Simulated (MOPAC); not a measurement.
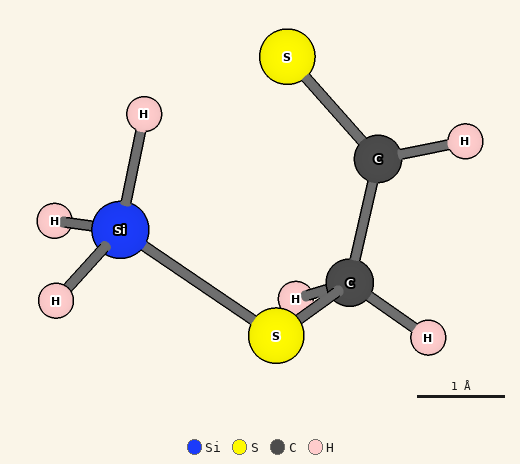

The starting structure (ball-and-stick view, seen at a tilt). Bond lengths as drawn: C–C 1.48 Å, C–H 1.10 to 1.11 Å, C–S 1.60 to 1.83 Å, H–Si 1.48 Å and S–Si 2.19 Å.

Run report: C₂H₆S₂Si, saddle-point search

The run: saddle-point search of C₂H₆S₂Si, SMILES [SiH3]SCC=S. Method and program: PM6-D3, closed shell, dispersion D3 (MOPAC 23.2.5).

The geometry was optimised with PM6-D3.

Input file (input.mop)
```
PM6-D3 GNORM=0.1 CYCLES=150 TS AUX(PRECISION=9) THREADS=1
C2H6S2Si

Si     0.000000 +1     0.000000 +1     0.000000 +1
S      2.187150 +1     0.000000 +1     0.000000 +1
C      2.710910 +1     1.750990 +1     0.000000 +1
C      2.159750 +1     2.397280 +1     1.210880 +1
S      0.673950 +1     2.997310 +1     1.274320 +1
H     -0.541970 +1     0.914340 +1    -1.029300 +1
H     -0.582840 +1     0.283300 +1     1.330450 +1
H     -0.265320 +1    -1.414950 +1    -0.361320 +1
H      2.403610 +1     2.248310 +1    -0.945300 +1
H      3.823440 +1     1.739640 +1    -0.011530 +1
H      2.832490 +1     2.420610 +1     2.081830 +1
```

Machine: 1 thread of Arm Neoverse N1, 98 GiB of memory available, shared host.

Launch command:
```bash
mopac input.mop
```

Log
```
MOPAC v23.2.5
PM6-D3 CALCULATION RESULTS

 *  PM6-D3     - CORRECT DISPERSION USING D3 METHOD
 *  TS         - USE EF ROUTINE FOR TS SEARCH
 *  THREADS=1  - MULTI-THREADING NOT USED
 *  CYCLES=    - DO A MAXIMUM OF 150 STEPS
 *  GNORM      - EXIT WHEN GRADIENT NORM DROPS BELOW 0.100
 *  AUX        - OUTPUT AUXILIARY INFORMATION
PM6-D3 GNORM=0.1 CYCLES=150 TS AUX(PRECISION=9) THREADS=1
 C2H6S2Si

   ATOM   CHEMICAL          X               Y               Z
  NUMBER   SYMBOL      (ANGSTROMS)     (ANGSTROMS)     (ANGSTROMS)

     1      Si          0.00000000  *   0.00000000  *   0.00000000  *
     2       S          2.18715000  *   0.00000000  *   0.00000000  *
     3       C          2.71091000  *   1.75099000  *   0.00000000  *
     4       C          2.15975000  *   2.39728000  *   1.21088000  *
     5       S          0.67395000  *   2.99731000  *   1.27432000  *
     6       H         -0.54197000  *   0.91434000  *  -1.02930000  *
     7       H         -0.58284000  *   0.28330000  *   1.33045000  *
     8       H         -0.26532000  *  -1.41495000  *  -0.36132000  *
     9       H          2.40361000  *   2.24831000  *  -0.94530000  *
    10       H          3.82344000  *   1.73964000  *  -0.01153000  *
    11       H          2.83249000  *   2.42061000  *   2.08183000  *

          CARTESIAN COORDINATES

    NO.       ATOM           X           Y           Z

     1        Si          0.0000      0.0000      0.0000
     2         S          2.1871      0.0000      0.0000
     3         C          2.7109      1.7510      0.0000
     4         C          2.1597      2.3973      1.2109
     5         S          0.6740      2.9973      1.2743
     6         H         -0.5420      0.9143     -1.0293
     7         H         -0.5828      0.2833      1.3305
     8         H         -0.2653     -1.4150     -0.3613
     9         H          2.4036      2.2483     -0.9453
    10         H          3.8234      1.7396     -0.0115
    11         H          2.8325      2.4206      2.0818

           Empirical Formula: C2 H6 Si S2  =    11 atoms

      MOLECULAR POINT GROUP   :   C1

      RHF CALCULATION, NO. OF DOUBLY OCCUPIED LEVELS = 15

          Transition state refinement using EF

          HESSIAN CALCULATED NUMERICALLY

 CYCLE:     1 TIME:   0.273 TIME LEFT:  2.00D  GRAD.:     2.890 HEAT:  20.92241
 CYCLE:     2 TIME:   0.016 TIME LEFT:  2.00D  GRAD.:     0.705 HEAT:  20.93053
 CYCLE:     3 TIME:   0.012 TIME LEFT:  2.00D  GRAD.:     1.231 HEAT:  20.93406
 CYCLE:     4 TIME:   0.012 TIME LEFT:  2.00D  GRAD.:     0.098 HEAT:  20.93409

     GRADIENT =  0.09785 IS LESS THAN CUTOFF =  0.10000

 -------------------------------------------------------------------------------
 PM6-D3 GNORM=0.1 CYCLES=150 TS AUX(PRECISION=9) THREADS=1
 C2H6S2Si

     GEOMETRY OPTIMISED USING EIGENVECTOR FOLLOWING (TS).
     SCF FIELD WAS ACHIEVED

                              PM6-D3 CALCULATION

          FINAL HEAT OF FORMATION =         20.93409 KCAL/MOL =      87.58822 KJ/MOL

          COSMO AREA              =        149.38 SQUARE ANGSTROMS
          COSMO VOLUME            =        150.90 CUBIC ANGSTROMS

          GRADIENT NORM           =          0.09785          =       0.02950 PER ATOM
          IONIZATION POTENTIAL    =          9.120504 EV
          HOMO LUMO ENERGIES (EV) =         -9.121 -1.516
          NO. OF FILLED LEVELS    =         15
          MOLECULAR WEIGHT        =        122.2749         POINT GROUP:  C1

          MOLECULAR DIMENSIONS (Angstroms)

            Atom       Atom       Distance
            H    11    H     8     5.50149
            H     7    H    10     3.87179
            H     6    S     2     2.37888

          SCF CALCULATIONS        =         38

          WALL-CLOCK TIME         =      0.328 SECONDS
          COMPUTATION TIME        =      0.327 SECONDS

   ATOM   CHEMICAL          X               Y               Z
  NUMBER   SYMBOL      (ANGSTROMS)     (ANGSTROMS)     (ANGSTROMS)

     1      Si          0.00405612  *   0.04206261  *   0.02362809  *
     2       S          2.19383911  *  -0.00131417  *  -0.00795868  *
     3       C          2.73178245  *   1.74719469  *   0.00390907  *
     4       C          2.15486004  *   2.39381661  *   1.20166168  *
     5       S          0.64610303  *   2.93823208  *   1.24801961  *
     6       H         -0.54696829  *   0.97847802  *  -0.98043696  *
     7       H         -0.56305676  *   0.28046589  *   1.37004407  *
     8       H         -0.28155701  *  -1.36038260  *  -0.37151133  *
     9       H          2.43530250  *   2.23743999  *  -0.94913150  *
    10       H          3.84328981  *   1.73221307  *   0.01113979  *
    11       H          2.82514423  *   2.46666122  *   2.07154519  *

                             CARTESIAN COORDINATES

   1   Si        0.004056118     0.042062608     0.023628092
   2    S        2.193839115    -0.001314166    -0.007958682
   3    C        2.731782451     1.747194693     0.003909067
   4    C        2.154860045     2.393816612     1.201661677
   5    S        0.646103033     2.938232075     1.248019615
   6    H       -0.546968287     0.978478022    -0.980436962
   7    H       -0.563056763     0.280465889     1.370044073
   8    H       -0.281557010    -1.360382601    -0.371511328
   9    H        2.435302496     2.237439990    -0.949131501
  10    H        3.843289811     1.732213075     0.011139790
  11    H        2.825144225     2.466661219     2.071545192

           Empirical Formula: C2 H6 Si S2  =    11 atoms

      MOLECULAR POINT GROUP   :   C1

                  EIGENVALUES
 -31.40794 -29.28985 -24.49063 -20.01520 -18.48071 -16.11276 -14.80511 -13.52270
 -12.68454 -12.01290 -11.58728 -10.75406  -9.82266  -9.32233  -9.12050  -1.51560
  -0.55169  -0.00999   0.30997   0.80664   0.89732   0.93389   1.22646   1.34947
   1.93706   2.10073   2.12391   2.17398   2.19579   2.24447   2.34385   2.36188
   2.60547   3.34967   3.50435   3.77916   4.42493   4.44737   4.59699   5.04319
   5.37194

              NET ATOMIC CHARGES AND DIPOLE CONTRIBUTIONS

  ATOM NO.   TYPE          CHARGE      No. of ELECS.   s-Pop       p-Pop       d-Pop
    1         Si           0.326371        3.6736     1.22018     1.89207     0.56138
    2          S          -0.356560        6.3566     1.92151     4.33745     0.09760
    3          C          -0.326825        4.3268     1.10815     3.21868
    4          C           0.037941        3.9621     1.15651     2.80555
    5          S          -0.210164        6.2102     1.95263     4.12769     0.12985
    6          H          -0.001844        1.0018     1.00184
    7          H          -0.003395        1.0034     1.00340
    8          H           0.002797        0.9972     0.99720
    9          H           0.189731        0.8103     0.81027
   10          H           0.182248        0.8178     0.81775
   11          H           0.159698        0.8403     0.84030
 DIPOLE           X         Y         Z       TOTAL
 POINT-CHG.    -0.538     0.212    -0.281     0.643
 HYBRID         0.712     0.653     0.047     0.967
 SUM            0.175     0.865    -0.234     0.913

          ATOMIC ORBITAL ELECTRON POPULATIONS

     Atom    s        px        py        pz      x^2-y^2     xz        z^2       yz        xy
    1 Si   1.22018   0.42632   0.72560   0.74015   0.14188   0.13813   0.11632   0.11117   0.05387
    2  S   1.92151   1.39844   1.03940   1.89962   0.04974   0.01003   0.02096   0.00469   0.01217
    3  C   1.10815   1.14565   0.98373   1.08929
    4  C   1.15651   0.98285   0.81011   1.01260
    5  S   1.95263   1.00133   1.24265   1.88370   0.04789   0.01228   0.01990   0.00131   0.04847
    6  H   1.00184
    7  H   1.00340
    8  H   0.99720
    9  H   0.81027
   10  H   0.81775
   11  H   0.84030

 *                    *
 * JOB ENDED NORMALLY *
 *                    *

 TOTAL JOB TIME:             0.33 SECONDS

 == MOPAC DONE ==
```

Trajectory as extended XYZ (Å, eV, eV/Å), 4 frames, from step=0 to step=3
```
11
Properties=species:S:1:pos:R:3:forces:R:3 step=0 energy=0.90728
Si    0.0000    0.0000    0.0000    0.0043   0.0083  -0.0038
S     2.1871    0.0000    0.0000    0.0057  -0.0106   0.0003
C     2.7109    1.7510    0.0000    0.0467   0.0682   0.0106
C     2.1597    2.3973    1.2109   -0.0339  -0.0622   0.0099
S     0.6740    2.9973    1.2743    0.0131   0.0314  -0.0095
H    -0.5420    0.9143   -1.0293   -0.0017  -0.0003   0.0019
H    -0.5828    0.2833    1.3304   -0.0001  -0.0044   0.0008
H    -0.2653   -1.4149   -0.3613   -0.0036  -0.0007  -0.0001
H     2.4036    2.2483   -0.9453   -0.0333  -0.0298  -0.0081
H     3.8234    1.7396   -0.0115    0.0007  -0.0039  -0.0019
H     2.8325    2.4206    2.0828    0.0021   0.0040   0.0000
11
Properties=species:S:1:pos:R:3:forces:R:3 step=1 energy=0.90763
Si    0.0030    0.0252    0.0151   -0.0001   0.0059   0.0032
S     2.1923   -0.0018   -0.0067    0.0008   0.0007   0.0046
C     2.7244    1.7487    0.0030   -0.0009   0.0058   0.0054
C     2.1551    2.3933    1.2058   -0.0030   0.0031   0.0056
S     0.6561    2.9636    1.2571    0.0180   0.0010  -0.0051
H    -0.5454    0.9574   -0.9950    0.0024  -0.0048   0.0015
H    -0.5671    0.2804    1.3575    0.0024  -0.0047  -0.0048
H    -0.2776   -1.3812   -0.3691    0.0004   0.0029  -0.0003
H     2.4221    2.2397   -0.9477   -0.0050  -0.0025   0.0004
H     3.8363    1.7354    0.0042   -0.0045   0.0013  -0.0025
H     2.8264    2.4479    2.0771   -0.0106  -0.0087  -0.0081
11
Properties=species:S:1:pos:R:3:forces:R:3 step=2 energy=0.90779
Si    0.0039    0.0468    0.0274    0.0006   0.0108   0.0058
S     2.1940   -0.0010   -0.0109   -0.0013   0.0024   0.0008
C     2.7359    1.7463    0.0054   -0.0034   0.0022   0.0071
C     2.1547    2.3946    1.2004   -0.0137   0.0080   0.0048
S     0.6415    2.9300    1.2437    0.0371  -0.0180   0.0007
H    -0.5494    0.9883   -0.9710   -0.0011  -0.0061  -0.0020
H    -0.5592    0.2788    1.3773    0.0010  -0.0043  -0.0064
H    -0.2841   -1.3539   -0.3735    0.0006   0.0043   0.0014
H     2.4448    2.2376   -0.9490    0.0002  -0.0013   0.0033
H     3.8475    1.7288    0.0177   -0.0045   0.0000   0.0003
H     2.8250    2.4757    2.0705   -0.0156   0.0020  -0.0157
11
Properties=species:S:1:pos:R:3:forces:R:3 step=3 energy=0.90779
Si    0.0041    0.0421    0.0236    0.0006  -0.0002   0.0009
S     2.1938   -0.0013   -0.0080   -0.0003  -0.0011   0.0005
C     2.7318    1.7472    0.0039   -0.0004  -0.0005  -0.0006
C     2.1549    2.3938    1.2017    0.0002   0.0006   0.0004
S     0.6461    2.9382    1.2480   -0.0016   0.0000  -0.0005
H    -0.5470    0.9785   -0.9804   -0.0004   0.0008  -0.0015
H    -0.5631    0.2805    1.3700   -0.0005   0.0000   0.0002
H    -0.2816   -1.3604   -0.3715    0.0000  -0.0008  -0.0003
H     2.4353    2.2374   -0.9491   -0.0004   0.0004  -0.0007
H     3.8433    1.7322    0.0111    0.0012   0.0001  -0.0001
H     2.8251    2.4667    2.0715    0.0015   0.0008   0.0015
```

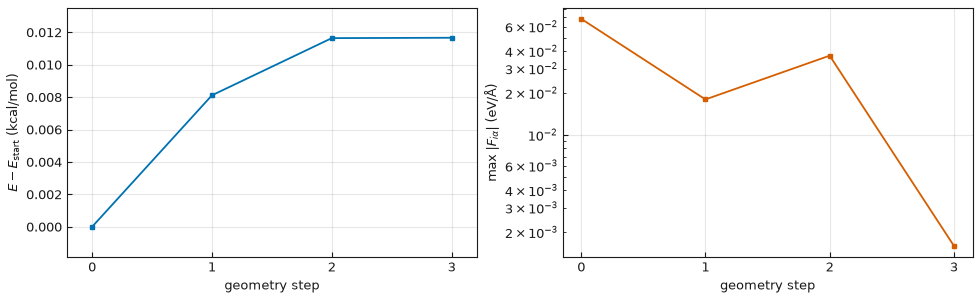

Progress of the saddle-point search, step by step (steps are counted from 0).

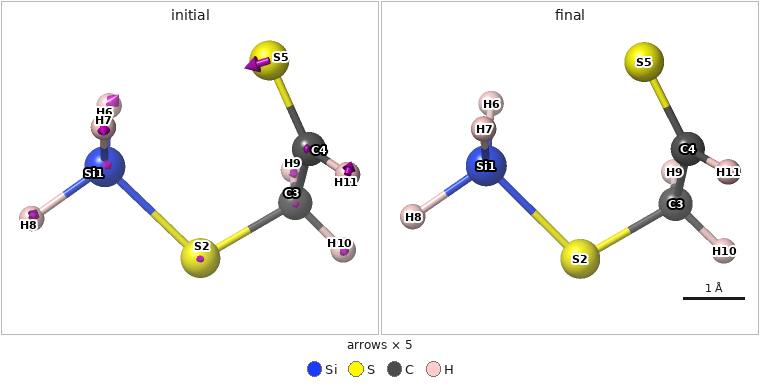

Before (left) and after (right) the saddle-point search, at one scale (ball-and-stick view, seen at a tilt). The pink arrows give the displacements, magnified 5 times. S5 moves most after the best rigid fit: 0.090 Å. Largest moves by element: S 0.090 Å, H 0.059 Å, Si 0.030 Å, C 0.024 Å. Over 3 geometry steps the energy rises by 0.01 kcal/mol. Largest force component: 0.068 eV/Å at the start, 0.0016 eV/Å at the end. (Atoms are counted from 1 in the order of the input.)

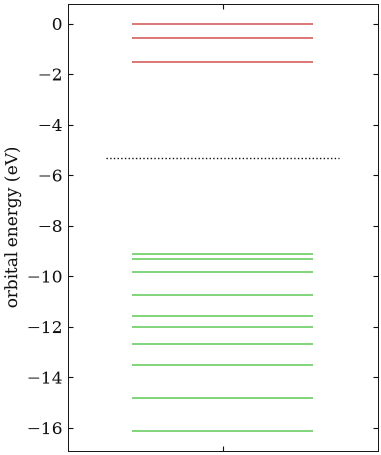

Orbital energies near the frontier; the dotted line parts filled from empty levels, and levels within 0.02 eV of each other stand side by side. Highest filled −9.12 eV, lowest empty −1.52 eV, 7.60 eV apart.

Key numbers

| quantity | value |
| --- | --- |
| outcome | converged |
| heat of formation | 20.93 kcal/mol |
| basis functions | 41 |
| largest force | 0.002 eV/Å |
| HOMO | −9.12 eV |
| LUMO | −1.52 eV |
| dipole moment | 0.91 D |
| peak memory | 0.071 GiB |

Remarks

MOPAC's energies along a path are heats of formation.
